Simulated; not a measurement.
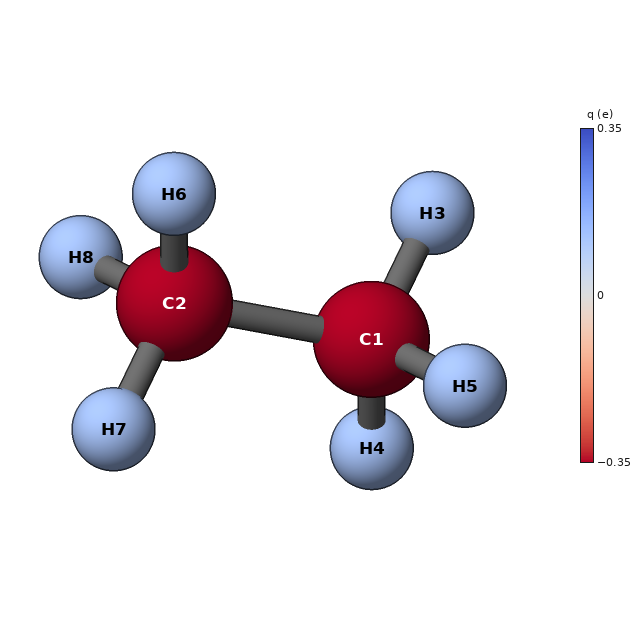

Atoms are coloured by their Mulliken charges. The computed structure is the end point of a PBE0-D4/def2-TZVP optimisation. Method: RKS PBE0-D4/def2-TZVP.

Give the Mulliken charges atom by atom.

```csv
atom,value (e)
C1,−0.35
C2,−0.35
H3,0.12
H4,0.12
H5,0.12
H6,0.12
H7,0.12
H8,0.12
```

Mulliken values depend strongly on the basis set and can even reverse the polarity of a bond.

Timing: the PBE0-D4/def2-TZVP relaxation behind this (8 atoms in its input) took 1.6 s on 4 threads of Arm Neoverse V2. The host was shared, so the time is rough. The program was a development build.
